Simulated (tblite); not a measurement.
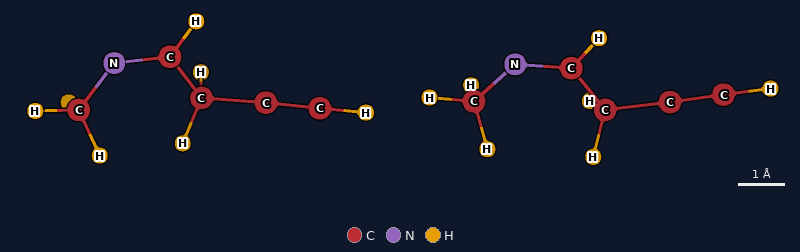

Two geometries of C$_{5}$H$_{7}$N, drawn at one scale. One is the start of a relaxation, the other its converged end. A ball-and-stick model, seen at a tilt.

Theory: GFN2-xTB geometry optimisation, gas phase (tblite). 

**Which geometry has the lower energy?**

The right one is the relaxed one. The energy falls by 0.261 eV in 88 geometry steps. The largest move after the best rigid fit is that of an H atom, 0.70 Å. Largest moves by element: H 0.70 Å, C 0.37 Å, N 0.04 Å. Some distances before and after: C–H 1.134 → 1.089 Å, C–C 1.226 → 1.197 Å, C–N 1.283 → 1.254 Å, C–H 1.114 → 1.093 Å. Among the angles between lasting bonds that change: H–C–H 114.5° → 107.3°, C–C–H 103.9° → 109.8°, C–C–H 114.7° → 108.9°. Groups turn about C–C by about 35°.

Run time: the GFN2-xTB geometry optimisation behind this (13 atoms in its input) took 0.37 s of wall time on one thread of Arm Neoverse V1, with a peak memory of 0.18 GiB. The host was shared with other jobs.
